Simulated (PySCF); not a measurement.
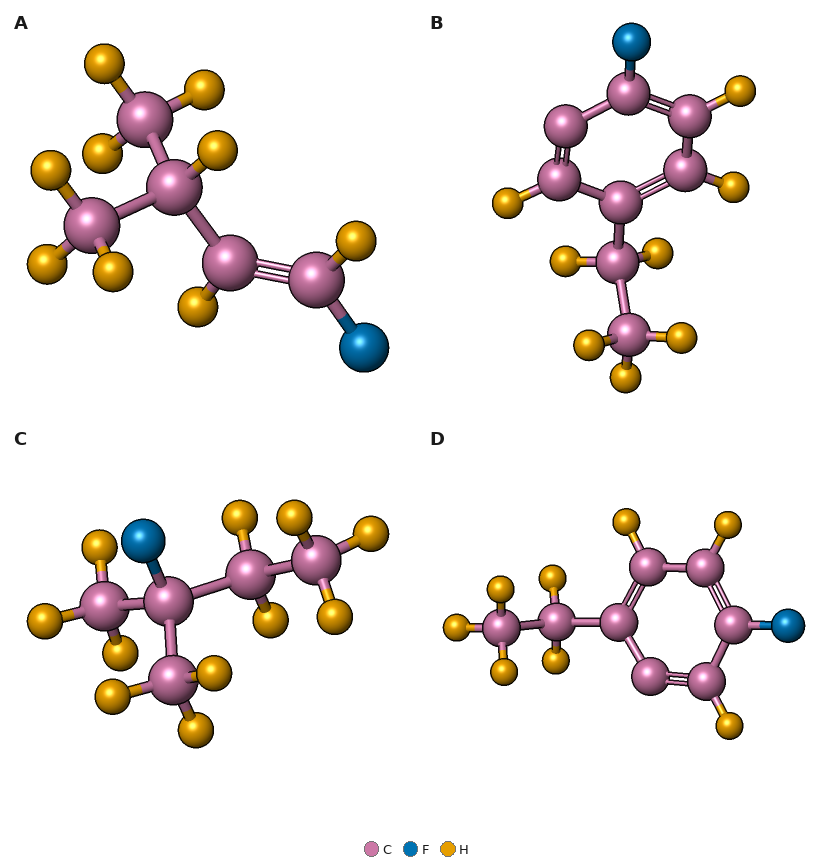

Source: calculation with PySCF.

```xyz
17
charge 0, multiplicity 2
C     2.5745    0.3284    0.0353
C     1.5196   -0.7208   -0.3025
C     0.1148   -0.1851   -0.2178
C    -0.5159    0.4632   -1.2621
C    -1.7772    1.0085   -1.2704
C    -2.4896    0.8910   -0.0752
F    -3.7232    1.3863   -0.0016
C    -1.9381    0.2626    1.0368
C    -0.6504   -0.2656    0.9590
H     3.5893   -0.0922   -0.0349
H     2.5119    1.1840   -0.6542
H     2.4366    0.7157    1.0565
H     1.6944   -1.1063   -1.3191
H     1.6161   -1.5813    0.3793
H    -2.2239    1.5043   -2.1356
H    -2.5284    0.1899    1.9516
H    -0.2245   -0.7651    1.8350
```

Question: Which panel shows the molecule in this file?

Answer: D. The file holds C8H8F, `CCc1[c]cc(F)cc1`.

Time and hardware: 4 timed runs behind this (inputs of 15 to 17 atoms) needed 28 s to 2.5 min of wall time each, on one thread (processor not recorded).
